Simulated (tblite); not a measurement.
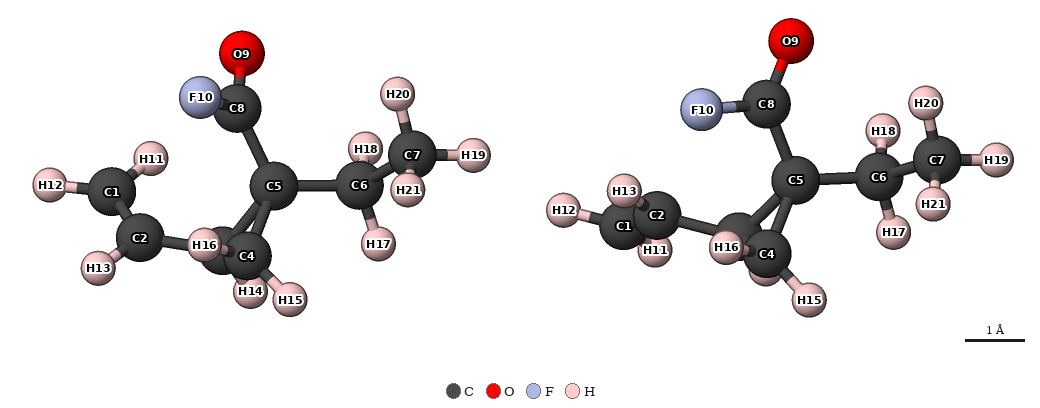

Two geometries of C8H11FO, drawn at one scale. One is the start of a relaxation, the other its converged end. A ball-and-stick model, seen at a tilt.

Computed with GFN2-xTB geometry optimisation, gas phase in tblite. 

### Which of the two is the end point?

The right one is the relaxed one. An H atom moves most after the best rigid fit: 1.64 Å. By element the largest moves are H 1.64 Å, O 0.96 Å, C 0.63 Å, F 0.40 Å. Near-neighbour distances that change, for instance: C–F 1.335 → 1.374 Å, C–O 1.221 → 1.184 Å, C–C 1.498 → 1.466 Å, C–C 1.538 → 1.508 Å. Bond angles that change, for instance: C–C–O 122.4° → 129.0°, C–C–F 119.1° → 113.0°, C–C–C 117.3° → 121.9°. Groups turn about C–C by about 65°, C–C by about 30°. After 143 geometry steps the energy has fallen by 41.2 kJ/mol. The run took 0.88 s on 1 thread of Arm Neoverse V2, with other jobs on the host.
